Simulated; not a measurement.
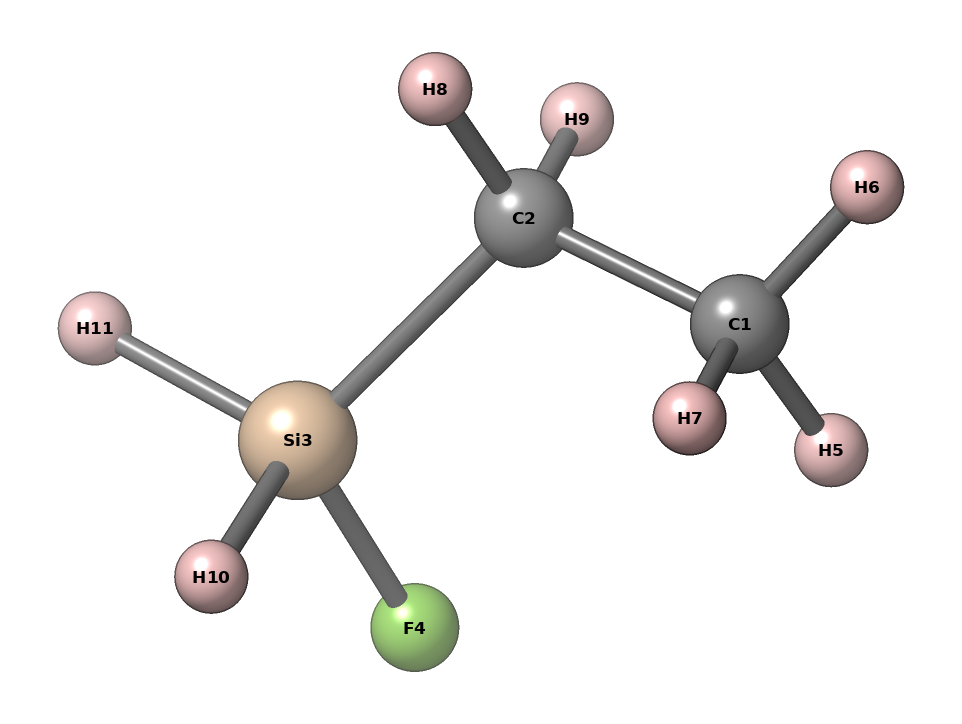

(Drawn from a calculation with the program.)

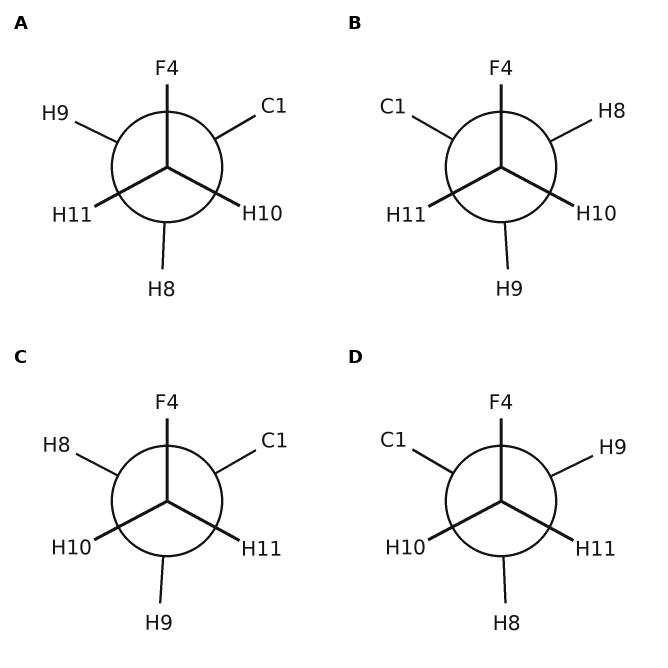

Atoms fade into the background with distance from the viewer. Bonds that would overlap in a projection are set slightly apart. The species has charge +1 and is a spin doublet. Geometry: the geometry of the neutral molecule.

Q: Which Newman projection shows the view along Si3–C2, with Si3 in front?

A: D. The torsion angle F4–Si3–C2–C1 is −60°, synclinal (gauche).

The PBE-D4/def2-TZVPP run behind this (11 atoms in its input) took 8.5 s of wall time on 2 threads of AMD EPYC 7R13. The host was shared with other jobs. The program was a development build.
